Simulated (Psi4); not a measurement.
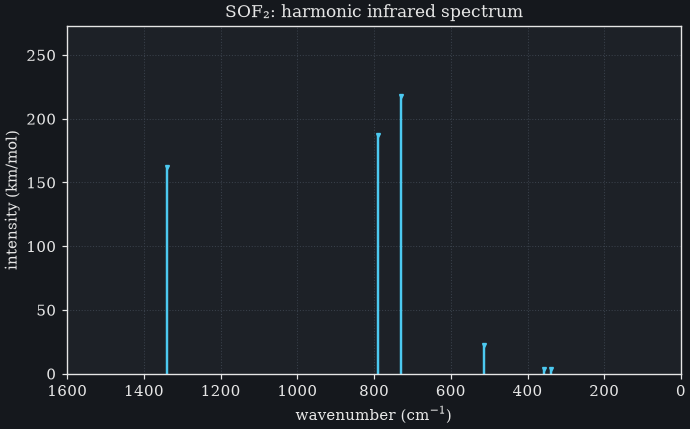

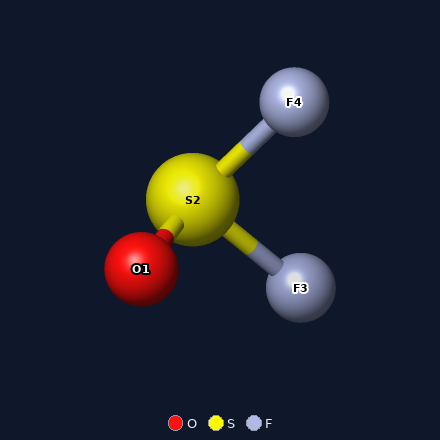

Infrared spectrum of SOF₂, SMILES O=S(F)F. Unscaled harmonic wavenumbers and double-harmonic intensities, B3LYP/def2-TZVP (dispersion D3(BJ)), Psi4 1.11, at a geometry relaxed at this level, isolated molecule.

Which lines are the most intense?

729.7 cm⁻¹ (218.0 km/mol), 788.9 cm⁻¹ (187.4 km/mol) and 1339.7 cm⁻¹ (162.0 km/mol).

List the modes.

```
  cm⁻¹  km/mol
 338.7     4.0
 356.1     3.5
 514.1    22.6
 729.7   218.0
 788.9   187.4
1339.7   162.0
```

The Psi4 run behind this (4 atoms in its input) took 1.9 min (wall time) on one thread of Intel Xeon Platinum 8375C (Ice Lake). Command: `psi4 -n 1 calc.inp calc.out`. The host was shared, so the time is rough.
